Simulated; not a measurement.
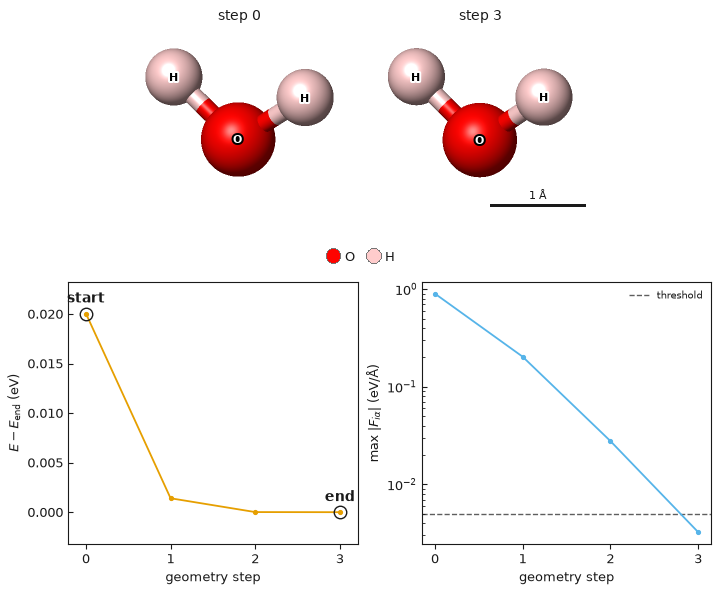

First and last geometry of a relaxation of H2O, with the history of the run. The picture is a ball-and-stick view, seen at a tilt.

It is one of the separated products of a reaction.

All numbers below come from RKS PBE0-D4/def2-TZVP.

Input file:
```yaml
crystal:
  periodic: [false, false, false]
  atoms:
    - {symbol: O, position_ang: [0.507192, -1.940083, -0.514282]}
    - {symbol: H, position_ang: [1.040441, -1.245813, -0.066001]}
    - {symbol: H, position_ang: [1.016138, -2.252223, -1.269232]}
basis:
  gaussian: {orbitals: def2-TZVP}
hamiltonian: {xc: pbe0, dispersion: d4}
relax: {f_tol: 0.005, max_steps: 200}
```

Run as
```bash
dft run in.yaml --threads 8 --pin off --events-out ev --progress --plain --max-ram 19148MiB
```

What do the curves and the structures tell?

Answer. It converged. After 3 geometry steps the energy has fallen by 0.020 eV. Largest force component: 0.9 eV/Å at the start, 0.0033 eV/Å at the end. H2 moves most after the best rigid fit: 0.026 Å. By element the largest moves are H 0.026 Å, O 0.009 Å. Among the contacts that change: O1–H2 0.984 → 0.960 Å. Bond angles that change, for instance: H2–O1–H3 107.4° → 105.1°.

```json
{"step": "0", "E − E(0), eV": "0.0000", "largest force component, eV/Å": "0.9005"}
{"step": "1", "E − E(0), eV": "-0.0186", "largest force component, eV/Å": "0.2035"}
{"step": "2", "E − E(0), eV": "-0.0200", "largest force component, eV/Å": "0.0279"}
{"step": "3", "E − E(0), eV": "-0.0200", "largest force component, eV/Å": "0.0033"}
```

The PBE0-D4/def2-TZVP relaxation behind this (3 atoms in its input) needed 0.55 s (wall time) on 8 threads of Intel Xeon Platinum 8488C. The host was shared, and the program was a development build.
